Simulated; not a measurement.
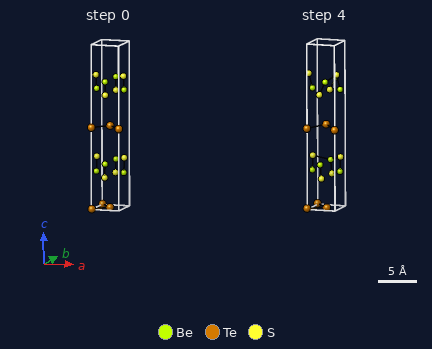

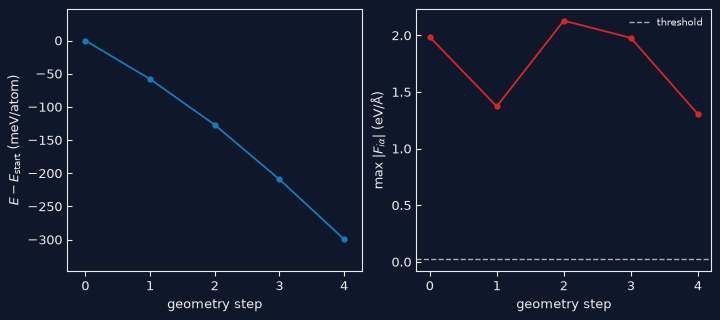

First and last geometry of a relaxation of crystalline BeTeS (a generated structure, set up in P1) (coarse preliminary run), with the history of the run. A ball-and-stick model of the cell of the calculation, seen slightly off an axis.

These are results of DFT PBE, scalar-relativistic, plane waves, PAW, not measurements. Settings: plane-wave cutoff 420 eV; k-point mesh 6 × 6 × 1; occupations gaussian; smearing width 0.2 eV; no spin polarisation; cell and atoms relaxed; force threshold 0.025 eV/Å; at most 60 steps.

**Did the run converge, and what did it change?**

The run was cut off at its time limit before the relaxation converged, so the last structure is only a point on the way. The largest moves relative to the cell, 0.65 Å, are those of Be atoms. By element the largest moves are Be 0.65 Å, S 0.50 Å, Te 0.18 Å. The volume changes by +1.2 %, with a 3.905 → 3.955 Å (+1.3 %), b 4.007 → 3.993 Å (−0.4 %), c 22.163 → 22.224 Å (+0.3 %), α 90.3° → 89.7°, β 89.0° → 89.5°, γ 91.2° → 92.0°. Among the contacts that change: Be–S 2.856 → 2.030 Å, Be–S 2.814 → 2.007 Å, Be–S 2.797 → 2.055 Å, Be–S 2.778 → 2.415 Å. New bonds form, among them: Be–S (2.80 → 2.05 Å), Be–S (2.81 → 2.01 Å), Be–S (2.86 → 2.03 Å). Bond angles that change, for instance: Te–Te–Te 177.5° → 166.2°, Te–Te–Te 176.9° → 166.6°, Te–Te–Te 94.5° → 87.8°. The space group stays P1 (No. 1). The energy falls by 299 meV per atom in 4 geometry steps. The largest force component goes from 2 to 1.3 eV/Å. The pressure goes from 1.36 to 1.30 GPa.

Limits of the set-up: layers or molecules are held without a dispersion correction, so their spacing is unreliable.

Time and hardware: the PBE cell relaxation behind this (12 atoms in its input) was stopped at its time limit after 4.5 min of wall time on one thread of Arm Neoverse V1, with a peak memory of 0.69 GiB. The command was `dft run input.yaml --threads 1 --pin off --max-ram 2560MiB --backend cpu --events-out ev --progress --plain --runs-dir out`. The host was shared, and the program was a development build.
